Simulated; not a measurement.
# Relaxation around Ta on the C site in C

Ta on the C site in C, a crystal with space group Fd3̄m: charge state +1, in a supercell of 128 atoms. The atoms were relaxed with PBEsol.

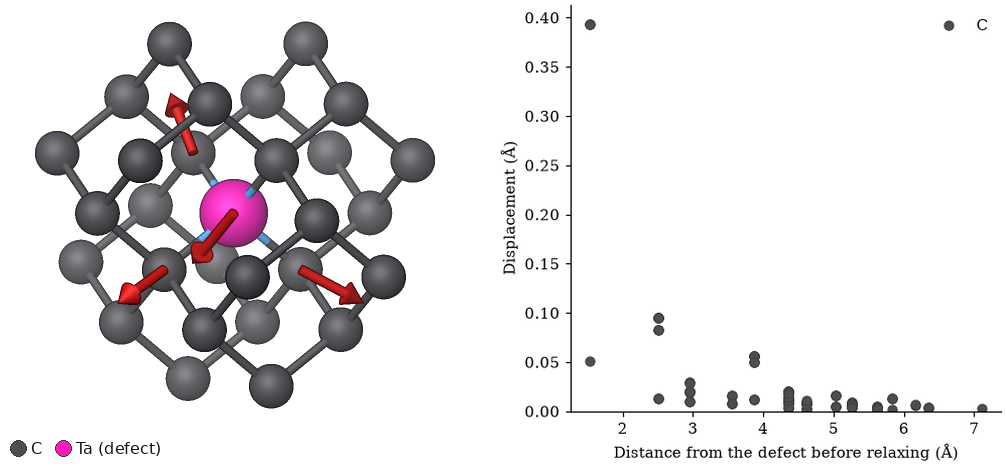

Left: the surroundings of the defect before relaxing, with arrows 3 times as long as the displacements. Right: how far each other atom moves.

The nearest neighbours of the Ta atom are four C. Their distance from it grows from 1.54 to 1.90 Å on average. They don't all do so alike: afterwards they lie between 1.84 and 2.08 Å away. Three C from farther out come as near as that, 2.20 Å away. Ta itself leaves the site's centre by 0.49 Å. The largest displacement of another atom is 0.39 Å; beyond 5.0 Å, half the shortest distance between a defect and its periodic image, no atom moves by more than 0.02 Å.

Run time: 2.5 min on 4 threads of Arm Neoverse V1, shared host (relaxation of atoms, PBEsol, TaC127, 128 atoms, charge +1, k-mesh 1×1×1, cutoff 420 eV).
